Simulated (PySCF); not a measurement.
# C₃H₉Cl₃OSiSn: NMR shieldings

Aim: compute the NMR shieldings of C₃H₉Cl₃OSiSn (`C[Si](C)(C)[O][Sn]([Cl])([Cl])[Cl]`).

Programs: PySCF 2.14.0, with routines of our own; each step states its level. All values are computed. Atoms count from 0.

### Step 1. The starting structure

18 atoms, charge 0, multiplicity 1; geometry from: GFN2-xTB.

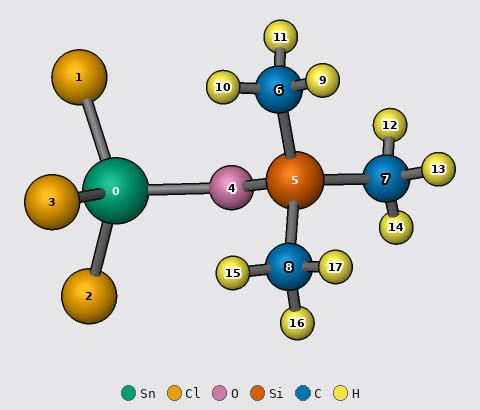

The starting geometry (tin teal, chlorine amber, oxygen pink, silicon orange, carbon blue, hydrogen yellow); sticks join atoms by distance alone.

### Step 2. Relaxing the molecule at PBE0-D3(BJ)/def2-SVP

What the job is given:

```
{"job": {"xc": "PBE0", "basis": "def2-SVP", "d3": "d3bj", "grid": 1, "maxiter": 30, "shake": 0.03, "kind": "geom"}, "charge": 0, "multiplicity": 1}
Sn     2.302680     0.903860     1.450920
Cl     2.153070     0.526550     3.684890
Cl     4.275120     0.585320     0.559310
Cl     1.692020     3.169950     1.012860
O      1.035810    -0.360370     0.537800
Si    -0.377780    -0.319440    -0.267140
C     -1.711820     0.441500     0.796340
C     -0.590850    -2.181930    -0.547840
C     -0.164610     0.626020    -1.838710
H     -2.703950     0.437240     0.312210
H     -1.526040     1.470180     1.067780
H     -1.849100    -0.087490     1.751510
H     -0.789020    -2.692920     0.383850
H     -1.608160    -2.350860    -1.059790
H      0.165580    -2.662420    -1.098760
H      0.089800     1.694380    -1.692820
H      0.644990     0.213150    -2.500980
H     -1.094070     0.604210    -2.473710
```

Run with:

```console
$ OMP_NUM_THREADS=1 python heavy_run.py task.json out
```

This one command runs all jobs of the session in turn.

Output:

```text
step   0  E = -2078.11724829  max force = 0.071510
step   1  E = -2078.13766387  max force = 0.018291
step   2  E = -2078.13938654  max force = 0.006091
step   3  E = -2078.13991378  max force = 0.002165
step   4  E = -2078.13999197  max force = 0.002140
step   5  E = -2078.14002525  max force = 0.002108
step   6  E = -2078.14005037  max force = 0.001889
step   7  E = -2078.14011901  max force = 0.001134
step   8  E = -2078.14014357  max force = 0.001128
step   9  E = -2078.14016162  max force = 0.001153
step  10  E = -2078.14017493  max force = 0.001103
step  11  E = -2078.14018485  max force = 0.001015
step  12  E = -2078.14018851  max force = 0.000966
step  13  E = -2078.14019009  max force = 0.000948
step  14  E = -2078.14019083  max force = 0.000939
step  15  E = -2078.14019119  max force = 0.000936
step  16  E = -2078.14019154  max force = 0.000931
step  17  E = -2078.14019187  max force = 0.000926
step  18  E = -2078.14019220  max force = 0.000924
step  19  E = -2078.14019252  max force = 0.000921
step  20  E = -2078.14019284  max force = 0.000917
step  21  E = -2078.14019315  max force = 0.000916
step  22  E = -2078.14019345  max force = 0.000912
step  23  E = -2078.14019376  max force = 0.000910
step  24  E = -2078.14019405  max force = 0.000907
step  25  E = -2078.14019435  max force = 0.000905
step  26  E = -2078.14019463  max force = 0.000902
step  27  E = -2078.14019492  max force = 0.000901
step  28  E = -2078.14019520  max force = 0.000899
step  29  E = -2078.14019548  max force = 0.000897
step  30  E = -2078.14019575  max force = 0.000894
optimisation not converged
```

Run time: 14 min. Hardware: 1 thread of Intel Xeon Platinum 8559C, shared host; peak memory 1.1 GiB.

The steps of the relaxation:

```
step  energy from step 0 (eV)  largest force component (eV/Å)
   0                   0.0000                          3.6772
   1                  -0.5555                          0.9406
   2                  -0.6024                          0.3132
   3                  -0.6168                          0.1113
   4                  -0.6189                          0.1100
   5                  -0.6198                          0.1084
   6                  -0.6205                          0.0971
   7                  -0.6223                          0.0583
   8                  -0.6230                          0.0580
   9                  -0.6235                          0.0593
  10                  -0.6239                          0.0567
  11                  -0.6241                          0.0522
  12                  -0.6242                          0.0497
  13                  -0.6243                          0.0487
  14                  -0.6243                          0.0483
  15                  -0.6243                          0.0481
  16                  -0.6243                          0.0479
  17                  -0.6243                          0.0476
  18                  -0.6243                          0.0475
  19                  -0.6243                          0.0474
  20                  -0.6244                          0.0472
  21                  -0.6244                          0.0471
  22                  -0.6244                          0.0469
  23                  -0.6244                          0.0468
  24                  -0.6244                          0.0466
  25                  -0.6244                          0.0465
  26                  -0.6244                          0.0464
  27                  -0.6244                          0.0463
  28                  -0.6244                          0.0462
  29                  -0.6244                          0.0461
  30                  -0.6244                          0.0460
```

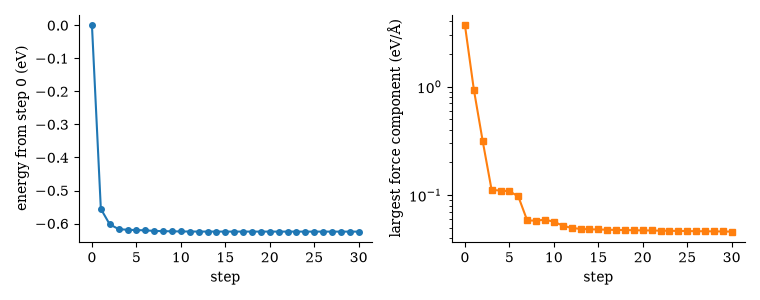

Energy and largest force along the relaxation.

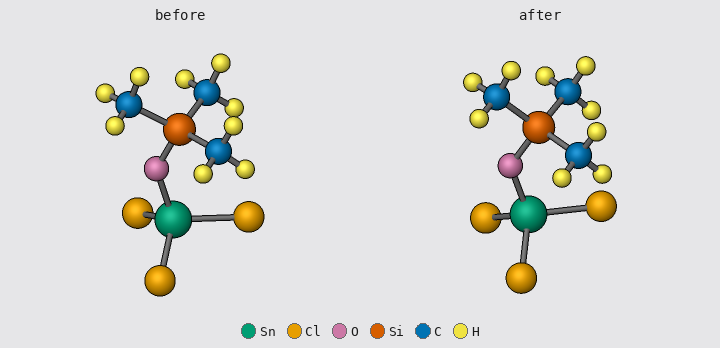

The geometry before (left) and after (right).

Close pairs (by a distance rule), those that changed most:

```
   bond  before (Å)  after (Å)  change (Å)
Sn0–Cl2       2.188      2.316      +0.128
 Sn0–O4       2.009      1.932      -0.077
 O4–Si5       1.627      1.697      +0.069
Sn0–Cl3       2.387      2.330      -0.058
 C7–H13       1.151      1.101      -0.050
 C7–H14       1.052      1.101      +0.049
Sn0–Cl1       2.271      2.318      +0.048
 Si5–C7       1.896      1.866      -0.029
```

The end geometry stands in the next job.

The optimisation stopped before it met its thresholds, so this geometry is not quite a stationary point, and what follows inherits that.

```
                         at the end point                value
  point group (found at 0.08 Å tolerance)                   C1
rotational constants (GHz, main isotopes)  0.799, 0.394, 0.386
                        dipole moment (D)                 1.99
```

### Step 3. NMR shieldings: PBE0/pcSseg-1 Sn:us-x2c-TZVPall-2c, spin–orbit

What the job is given:

```
{"job": {"kind": "hnmr", "xc": "PBE0", "basis": {"default": "pcSseg-1", "Sn": "us-x2c-TZVPall-2c"}, "rel": "so"}, "charge": 0, "multiplicity": 1}
Sn     2.293809     0.722505     1.382727
Cl     2.072129     0.525323     3.682135
Cl     4.486352     0.285935     0.776981
Cl     1.713303     2.894520     0.771816
O      1.123774    -0.538687     0.503620
Si    -0.374303    -0.349233    -0.270053
C     -1.542138     0.526304     0.905196
C     -0.923041    -2.092614    -0.647075
C     -0.142502     0.659198    -1.829380
H     -2.546344     0.627498     0.463282
H     -1.179969     1.541300     1.136219
H     -1.642724    -0.026822     1.852190
H     -1.018650    -2.678199     0.280022
H     -1.895229    -2.102862    -1.164412
H     -0.185070    -2.594301    -1.291728
H      0.228589     1.669275    -1.595316
H      0.574614     0.178447    -2.512815
H     -1.098931     0.769345    -2.365690
```

Level: PBE0/pcSseg-1 Sn:us-x2c-TZVPall-2c GIAO NMR shielding, X2C with spin-orbit coupling, screened-nuclear two-electron part, Gaussian nuclei, gas phase.

Output:

```text
spin-free SCF
coarse grid: 76360 points
cycle   1  E = -8044.8280378617  dE =  4.403e-01  |g| = 1.002e+00  |ddm| = 1.672e+02
cycle   2  E = -8044.3179755333  dE =  5.101e-01  |g| = 1.873e+00  |ddm| = 2.423e+00
cycle   3  E = -8045.0099684296  dE = -6.920e-01  |g| = 3.312e-01  |ddm| = 1.786e+00
cycle   4  E = -8045.0336115602  dE = -2.364e-02  |g| = 9.724e-02  |ddm| = 3.679e-01
cycle   5  E = -8045.0352645229  dE = -1.653e-03  |g| = 3.455e-02  |ddm| = 1.130e-01
cycle   6  E = -8045.0354559034  dE = -1.914e-04  |g| = 5.978e-03  |ddm| = 3.635e-02
cycle   7  E = -8045.0354637819  dE = -7.878e-06  |g| = 1.948e-03  |ddm| = 7.322e-03
final grid: 154392 points
cycle   8  E = -8045.0337955696  dE = -5.426e-07  |g| = 2.565e-03  |ddm| = 4.257e-03
cycle   9  E = -8045.0337946688  dE =  9.008e-07  |g| = 3.155e-03  |ddm| = 4.405e-03
cycle  10  E = -8045.0337966540  dE = -1.985e-06  |g| = 7.172e-04  |ddm| = 2.747e-03
cycle  11  E = -8045.0337967283  dE = -7.426e-08  |g| = 3.092e-04  |ddm| = 7.587e-04
cycle  12  E = -8045.0337967483  dE = -2.002e-08  |g| = 5.960e-05  |ddm| = 2.829e-04
cycle  13  E = -8045.0337967489  dE = -6.221e-10  |g| = 7.813e-06  |ddm| = 6.308e-05
converged SCF energy = -8045.0337967489
two-component SCF
cycle   1  E = -8044.3841464431  dE = -8.044e+03  |FDS-SDF| = 4.462e+01
cycle   2  E = -8045.8610906926  dE = -1.477e+00  |FDS-SDF| = 3.223e-01
cycle   3  E = -8045.8615310450  dE = -4.404e-04  |FDS-SDF| = 8.745e-03
cycle   4  E = -8045.8615378028  dE = -6.758e-06  |FDS-SDF| = 4.139e-03
cycle   5  E = -8045.8615389917  dE = -1.189e-06  |FDS-SDF| = 1.431e-03
cycle   6  E = -8045.8615393901  dE = -3.985e-07  |FDS-SDF| = 5.917e-04
cycle   7  E = -8045.8615395026  dE = -1.124e-07  |FDS-SDF| = 2.811e-04
cycle   8  E = -8045.8615395331  dE = -3.047e-08  |FDS-SDF| = 9.670e-05
cycle   9  E = -8045.8615395383  dE = -5.250e-09  |FDS-SDF| = 2.752e-05
converged, E = -8045.8615395383

Field gradients (au) and densities at the nuclei (bohr^-3)
atom        Vxx        Vyy        Vzz        centre      nuclear mean
  0 Sn     0.3347     0.6228    -0.9575     174460.935     173250.501
  1 Cl    -1.3408    -1.3629     2.7037       2817.235       2817.183
  2 Cl    -1.3582    -1.3955     2.7537       2817.239       2817.188
  3 Cl    -1.2936    -1.3171     2.6107       2817.225       2817.173
  4 O     -0.3450    -0.9191     1.2641        282.376        282.376
  5 Si    -0.3225    -0.3824     0.7049       1576.023       1576.004
  6 C      0.0443     0.0584    -0.1027        114.458        114.458
  7 C      0.0384     0.0537    -0.0921        114.453        114.453
  8 C      0.0409     0.0581    -0.0990        114.458        114.458
  9 H     -0.1470    -0.1509     0.2979          0.370          0.370
 10 H     -0.1439    -0.1502     0.2940          0.371          0.371
 11 H     -0.1456    -0.1518     0.2973          0.370          0.370
 12 H     -0.1470    -0.1513     0.2983          0.371          0.371
 13 H     -0.1472    -0.1508     0.2980          0.372          0.372
 14 H     -0.1469    -0.1511     0.2980          0.371          0.371
 15 H     -0.1448    -0.1500     0.2947          0.370          0.370
 16 H     -0.1462    -0.1519     0.2981          0.371          0.371
 17 H     -0.1468    -0.1504     0.2972          0.371          0.371
without picture change
  0 Sn                          -1.0608                    356103.290

Core orbital energies (eV)
atom   shell        mean    spread
  0 Sn 1s       -29056.483   0.000
  0 Sn 2s        -4411.717   0.000
  0 Sn 3s         -863.376   0.000
  0 Sn 4s         -142.877   0.000
  0 Sn 2p1/2     -4117.864   0.000
  0 Sn 2p3/2     -3887.689   0.010
  0 Sn 3p1/2      -743.821   0.000
  0 Sn 3p3/2      -701.337   0.029
  0 Sn 4p1/2      -102.643   0.000
  0 Sn 4p3/2       -94.983   0.050
  0 Sn 3d3/2      -490.526   0.027
  0 Sn 3d5/2      -481.921   0.035
  0 Sn 4d3/2       -31.624   0.029
  0 Sn 4d5/2       -30.569   0.120
  1 Cl 1s        -2777.911   0.000
  1 Cl 2s         -261.591   0.000
  1 Cl 3s          -23.291   0.000
  1 Cl 2p1/2      -199.433   0.000
  1 Cl 2p3/2      -197.749   0.122
  2 Cl 1s        -2777.960   0.000
  2 Cl 2s         -261.637   0.000
  2 Cl 3s          -23.334   0.000
  2 Cl 2p1/2      -199.480   0.000
  2 Cl 2p3/2      -197.796   0.124
  3 Cl 1s        -2777.944   0.000
  3 Cl 2s         -261.625   0.000
  3 Cl 3s          -23.312   0.000
  3 Cl 2p1/2      -199.467   0.000
  3 Cl 2p3/2      -197.784   0.118
  5 Si 1s        -1807.759   0.000
  5 Si 2s         -146.109   0.000
  5 Si 2p1/2      -100.620   0.000
  5 Si 2p3/2       -99.974   0.064

Shielding tensors (ppm)
atom      isotropic    diamagn.    paramagn.     s11        s22        s33       span
  0 Sn     3634.35     4739.76    -1105.42    3574.79    3625.39    3702.86     128.07
  1 Cl      813.04     1123.01     -309.96     692.44     715.52    1031.18     338.74
  2 Cl      822.26     1122.52     -300.26     703.51     726.74    1036.54     333.03
  3 Cl      797.52     1124.42     -326.90     688.89     693.36    1010.31     321.42
  4 O       201.05      401.52     -200.47     156.31     182.51     264.33     108.03
  5 Si      304.90      867.95     -563.05     281.15     296.09     337.45      56.30
  6 C       181.30      258.66      -77.36     170.44     183.64     189.81      19.37
  7 C       182.19      256.47      -74.28     171.71     182.97     191.87      20.16
  8 C       181.22      258.04      -76.81     170.89     183.00     189.78      18.89
  9 H        31.21       31.61       -0.41      26.70      27.68      39.24      12.55
 10 H        30.78       33.84       -3.06      25.55      31.31      35.48       9.93
 11 H        30.89       32.50       -1.62      26.74      29.34      36.58       9.83
 12 H        30.86       31.02       -0.16      26.30      29.22      37.06      10.76
 13 H        31.33       30.42        0.91      26.87      28.28      38.84      11.97
 14 H        30.85       30.87       -0.02      26.43      29.01      37.09      10.66
 15 H        30.63       33.40       -2.77      24.75      31.06      36.08      11.33
 16 H        30.92       31.91       -0.99      27.23      28.49      37.06       9.82
 17 H        31.27       31.43       -0.16      26.90      27.82      39.09      12.20
```

It took 8.7 min on 1 thread of Intel Xeon Platinum 8559C, shared host; peak memory 2.4 GiB.

From this job:

```
                       quantity       value
energy from spin-orbit coupling  -0.8277 Eh
```

Orbitals, density, ELF and potential are computed afterwards from the orbital file.

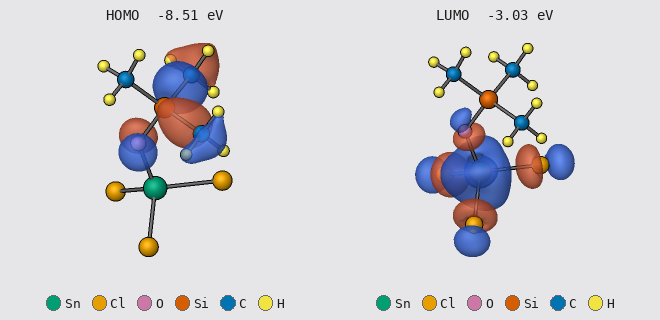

PBE0/us-x2c-TZVPall-2c+pcSseg-1 orbitals near the gap, drawn at the value that encloses 70 % of each; the two colours are the two signs.

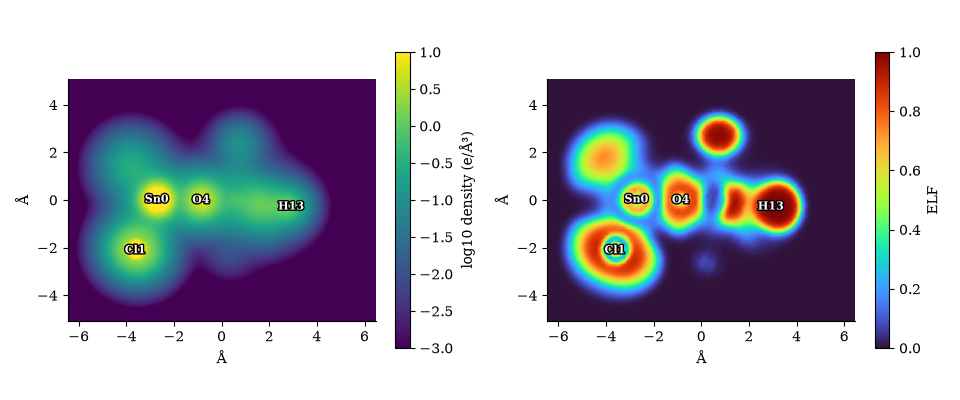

Density (left) and ELF (right) in a plane through or near 4 of the atoms.

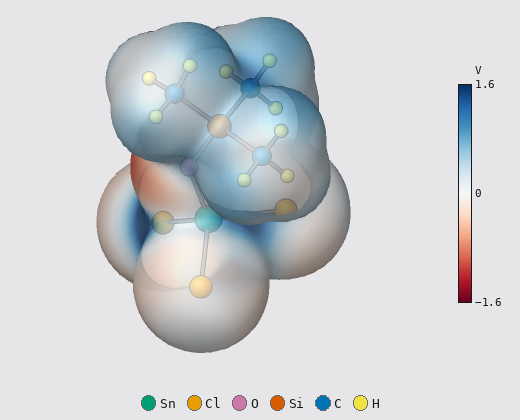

The potential that a unit positive charge feels on the 0.002 e/bohr³ surface, from -0.71 V near O4 to 1.60 V near Sn0.

### Step 4. NMR shieldings: PBE0/pcSseg-1 Sn:us-x2c-TZVPall-2c, spin-free

Settings changed since step 3:

```diff
@@ -1,2 +1,2 @@
-{"job": {"kind": "hnmr", "xc": "PBE0", "basis": {"default": "pcSseg-1", "Sn": "us-x2c-TZVPall-2c"}, "rel": "so"}, "charge": 0, "multiplicity": 1}
+{"job": {"kind": "hnmr", "xc": "PBE0", "basis": {"default": "pcSseg-1", "Sn": "us-x2c-TZVPall-2c"}, "rel": "sf"}, "charge": 0, "multiplicity": 1}
 Sn     2.293809     0.722505     1.382727
```

With the program's defaults for keys left out, this is: PBE0/pcSseg-1 Sn:us-x2c-TZVPall-2c GIAO NMR shielding, spin-free X2C, Gaussian nuclei, gas phase.

Output:

```text
spin-free SCF
coarse grid: 76360 points
cycle   1  E = -8044.8280378617  dE =  4.403e-01  |g| = 1.002e+00  |ddm| = 1.672e+02
cycle   2  E = -8044.3179755333  dE =  5.101e-01  |g| = 1.873e+00  |ddm| = 2.423e+00
cycle   3  E = -8045.0099684296  dE = -6.920e-01  |g| = 3.312e-01  |ddm| = 1.786e+00
cycle   4  E = -8045.0336115602  dE = -2.364e-02  |g| = 9.724e-02  |ddm| = 3.679e-01
cycle   5  E = -8045.0352645229  dE = -1.653e-03  |g| = 3.455e-02  |ddm| = 1.130e-01
cycle   6  E = -8045.0354559034  dE = -1.914e-04  |g| = 5.978e-03  |ddm| = 3.635e-02
cycle   7  E = -8045.0354637819  dE = -7.878e-06  |g| = 1.948e-03  |ddm| = 7.322e-03
final grid: 154392 points
cycle   8  E = -8045.0337955696  dE = -5.426e-07  |g| = 2.565e-03  |ddm| = 4.257e-03
cycle   9  E = -8045.0337946688  dE =  9.008e-07  |g| = 3.155e-03  |ddm| = 4.405e-03
cycle  10  E = -8045.0337966540  dE = -1.985e-06  |g| = 7.172e-04  |ddm| = 2.747e-03
cycle  11  E = -8045.0337967283  dE = -7.426e-08  |g| = 3.092e-04  |ddm| = 7.587e-04
cycle  12  E = -8045.0337967483  dE = -2.002e-08  |g| = 5.960e-05  |ddm| = 2.829e-04
cycle  13  E = -8045.0337967489  dE = -6.221e-10  |g| = 7.813e-06  |ddm| = 6.308e-05
converged SCF energy = -8045.0337967489
check of the scalar solution
cycle   1  E = -8045.0337967489  dE = -8.045e+03  |FDS-SDF| = 4.051e+00
cycle   2  E = -8045.0346458579  dE = -8.491e-04  |FDS-SDF| = 2.349e-03
cycle   3  E = -8045.0346458584  dE = -5.766e-10  |FDS-SDF| = 8.481e-05
converged, E = -8045.0346458584

Field gradients (au) and densities at the nuclei (bohr^-3)
atom        Vxx        Vyy        Vzz        centre      nuclear mean
  0 Sn     0.3351     0.6223    -0.9574     174360.439     173150.005
  1 Cl    -1.3397    -1.3617     2.7013       2817.250       2817.199
  2 Cl    -1.3570    -1.3943     2.7513       2817.255       2817.203
  3 Cl    -1.2924    -1.3159     2.6083       2817.240       2817.189
  4 O     -0.3444    -0.9181     1.2625        282.376        282.375
  5 Si    -0.3224    -0.3824     0.7048       1576.027       1576.008
  6 C      0.0443     0.0584    -0.1027        114.458        114.458
  7 C      0.0384     0.0537    -0.0921        114.453        114.453
  8 C      0.0409     0.0581    -0.0990        114.458        114.458
  9 H     -0.1470    -0.1509     0.2979          0.370          0.370
 10 H     -0.1439    -0.1502     0.2940          0.371          0.371
 11 H     -0.1456    -0.1518     0.2973          0.370          0.370
 12 H     -0.1470    -0.1513     0.2983          0.371          0.371
 13 H     -0.1472    -0.1508     0.2980          0.372          0.372
 14 H     -0.1469    -0.1511     0.2980          0.371          0.371
 15 H     -0.1448    -0.1500     0.2947          0.370          0.370
 16 H     -0.1462    -0.1519     0.2981          0.371          0.371
 17 H     -0.1468    -0.1504     0.2972          0.371          0.371
without picture change
  0 Sn                          -1.0612                    356115.679

Core orbital energies (eV)
atom   shell        mean    spread
  0 Sn 1s       -29058.008   0.000
  0 Sn 2s        -4412.020   0.000
  0 Sn 3s         -863.448   0.000
  0 Sn 4s         -142.893   0.000
  0 Sn 2p        -3961.675   0.016
  0 Sn 3p         -715.024   0.047
  0 Sn 4p          -97.448   0.080
  0 Sn 3d         -485.392   0.039
  0 Sn 4d          -30.996   0.170
  1 Cl 1s        -2777.909   0.000
  1 Cl 2s         -261.589   0.000
  1 Cl 3s          -23.291   0.000
  1 Cl 2p         -198.309   0.192
  2 Cl 1s        -2777.958   0.000
  2 Cl 2s         -261.636   0.000
  2 Cl 3s          -23.334   0.000
  2 Cl 2p         -198.355   0.195
  3 Cl 1s        -2777.942   0.000
  3 Cl 2s         -261.624   0.000
  3 Cl 3s          -23.313   0.000
  3 Cl 2p         -198.343   0.185
  5 Si 1s        -1807.758   0.000
  5 Si 2s         -146.109   0.000
  5 Si 2p         -100.189   0.101

Shielding tensors (ppm)
atom      isotropic    diamagn.    paramagn.     s11        s22        s33       span
  0 Sn     2638.59     5136.87    -2498.28    2598.93    2649.23    2667.60      68.67
  1 Cl      817.40     1140.65     -323.24     691.25     715.18    1045.78     354.53
  2 Cl      826.68     1140.16     -313.48     702.13     726.49    1051.42     349.29
  3 Cl      801.95     1142.08     -340.13     688.30     693.10    1024.45     336.15
  4 O       197.01      401.32     -204.30     152.23     180.05     258.77     106.54
  5 Si      313.61      878.09     -564.47     290.25     304.29     346.31      56.05
  6 C       180.85      258.39      -77.54     170.19     183.07     189.29      19.09
  7 C       181.99      256.15      -74.16     171.98     182.60     191.41      19.43
  8 C       180.80      257.77      -76.97     170.71     182.43     189.27      18.56
  9 H        31.21       31.61       -0.41      26.71      27.67      39.25      12.54
 10 H        30.79       33.83       -3.05      25.57      31.29      35.51       9.94
 11 H        30.88       32.50       -1.62      26.74      29.33      36.58       9.84
 12 H        30.84       31.02       -0.18      26.27      29.20      37.06      10.79
 13 H        31.33       30.43        0.91      26.88      28.27      38.84      11.96
 14 H        30.83       30.87       -0.04      26.41      28.99      37.09      10.69
 15 H        30.64       33.40       -2.76      24.75      31.05      36.11      11.36
 16 H        30.92       31.91       -0.99      27.22      28.48      37.06       9.84
 17 H        31.27       31.43       -0.16      26.91      27.80      39.10      12.19
```

Wall time 2.8 min (1 thread of Intel Xeon Platinum 8559C, shared host); peak memory 1.9 GiB.

### Step 5. Shieldings side by side

```
                                                   run     Sn0    Si5    Cl3    Cl2    Cl1     O4     C6     time
step 3, PBE0/pcSseg-1 Sn:us-x2c-TZVPall-2c, spin–orbit  3634.3  304.9  797.5  822.3  813.0  201.1  181.3  8.7 min
 step 4, PBE0/pcSseg-1 Sn:us-x2c-TZVPall-2c, spin-free  2638.6  313.6  802.0  826.7  817.4  197.0  180.9  2.8 min
```

### Step 6. What came out

```
                                                                                quantity                                                                                               value
                                                                             point group                                                                                                  C1
                                                    rotational constants (main isotopes)                                                                                0.80, 0.39, 0.39 GHz
energy from spin-orbit coupling (step 3, PBE0/pcSseg-1 Sn:us-x2c-TZVPall-2c, spin–orbit)                                                                                          -0.8277 Eh
                     shieldings (step 3, PBE0/pcSseg-1 Sn:us-x2c-TZVPall-2c, spin–orbit)  Sn0 3634.3, Cl1 813.0, Cl2 822.3, Cl3 797.5, O4 201.1, Si5 304.9, C6 181.3, C7 182.2, C8 181.2 ppm
                                                   surface potential, least and greatest                                                                                  -0.71 V and 1.60 V
                      shieldings (step 4, PBE0/pcSseg-1 Sn:us-x2c-TZVPall-2c, spin-free)  Sn0 2638.6, Cl1 817.4, Cl2 826.7, Cl3 802.0, O4 197.0, Si5 313.6, C6 180.9, C7 182.0, C8 180.8 ppm
```

What this shows: The start was shaken at random, so part of the energy gained undoes that. Over 30 steps the energy fell by 0.624 eV; of the close pairs, Sn0–Cl2 changed most, 2.188 to 2.316 Å. A contracted two-component basis is stiff near heavy nuclei, so the absolute shieldings of the heavy atoms from it are rough. At PBE0/us-x2c-TZVPall-2c+pcSseg-1, counted by nearest atom on the grid, the HOMO lies on C8 24 %; O4 22 %, the LUMO on Sn0 37 %; Cl1, Cl2, Cl3 about 17 % each. Sn0 moves most between the runs, by 996 ppm; the labels say what changes from run to run.
